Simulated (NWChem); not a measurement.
# Single-point calculation of BH$_{3}$ (charge −1)

System: BH$_{3}$, charge −1, multiplicity 2.
Method: MP3/def2-TZVPPD, UHF (NWChem 7.3.0).

The run did not end well. The geometry is that of the parent species in another charge or spin state. The geometry comes from this level: PBE0-D4/def2-TZVP.

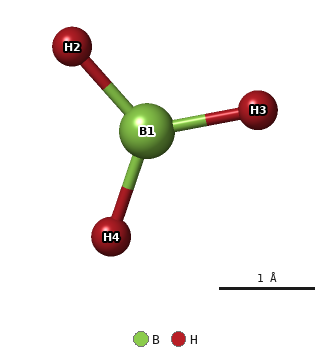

The input geometry (ball-and-stick view, seen at a tilt; atoms are numbered from 1 in the order of the input). Bond lengths as drawn: B–H 1.19 Å.

**The input**
```python
from ase import Atoms
from ase.calculators.nwchem import NWChem

molecule = Atoms('BHHH', positions=[
    [0.013900, -0.015100, -0.005100],
    [0.982200, 0.381700, 0.568800],
    [-0.276200, -1.171800, 0.043000],
    [-0.664400, 0.744900, -0.626900],
])

calc = NWChem(
    label='job',
    theory='tce',
    memory='2200 mb',
    basis='def2-TZVPPD',
    basispar='spherical bse',
    charge=-1,
    scf={'nopen': '1', 'uhf': None, 'thresh': '1e-08', 'maxiter': '80'},
    tce={'scf': None, 'mbpt3': None, 'freeze': 'core 1', 'maxiter': '60'},
    task='energy',
)
molecule.calc = calc

e = molecule.get_potential_energy()
print(f"E = {e:.6f} eV")
```

**File job.nwi**
```
title "job"

permanent_dir job

scratch_dir job

start job

geometry units angstrom nocenter noautosym noautoz
  B  1.3899999999999999e-02 -1.5100000000000001e-02 -5.1000000000000004e-03
  H  9.8219999999999996e-01 3.8169999999999998e-01 5.6879999999999997e-01
  H  -2.7620000000000000e-01 -1.1718000000000000e+00 4.2999999999999997e-02
  H  -6.6439999999999999e-01 7.4490000000000001e-01 -6.2690000000000001e-01
end

charge -1

memory 2200 mb

basis spherical bse noprint
   * library def2-TZVPPD
end

scf
  nopen 1
  uhf
  thresh 1e-08
  maxiter 80
end
tce
  scf
  mbpt3
  freeze core 1
  maxiter 60
end

task tce energy
```

Run on 1 thread of AMD EPYC (Zen 3), 24 GiB of memory available, shared host.

Launched with:
```bash
export ASE_NWCHEM_COMMAND="nwchem PREFIX.nwi > PREFIX.nwo"
python run.py
```

**What the program printed**
```
0:createfile: failed ga_create size/nproc bytes:Received an Error in Communication
--------------------------------------------------------------------------
MPI_ABORT was invoked on rank 0 in communicator MPI COMM 3 DUP FROM 0
  Proc: [[38773,0],0]
  Errorcode: 850835736

NOTE: invoking MPI_ABORT causes Open MPI to kill all MPI processes.
You may or may not see output from other processes, depending on
exactly when Open MPI kills them.
--------------------------------------------------------------------------
ase.calculators.calculator.CalculationFailed: Calculator "nwchem" failed with command "nwchem job.nwi > job.nwo" failed in . with error code 24
```

**What the run reported**

```json
{"quantity": "outcome", "value": "ended with an error"}
{"quantity": "basis functions", "value": "88"}
{"quantity": "wall time", "value": "53 s"}
{"quantity": "peak memory", "value": "1.1 GiB"}
```

**What went wrong**

The run ended with an error. Notes on the run: createfile: failed ga_create size/nproc bytes.
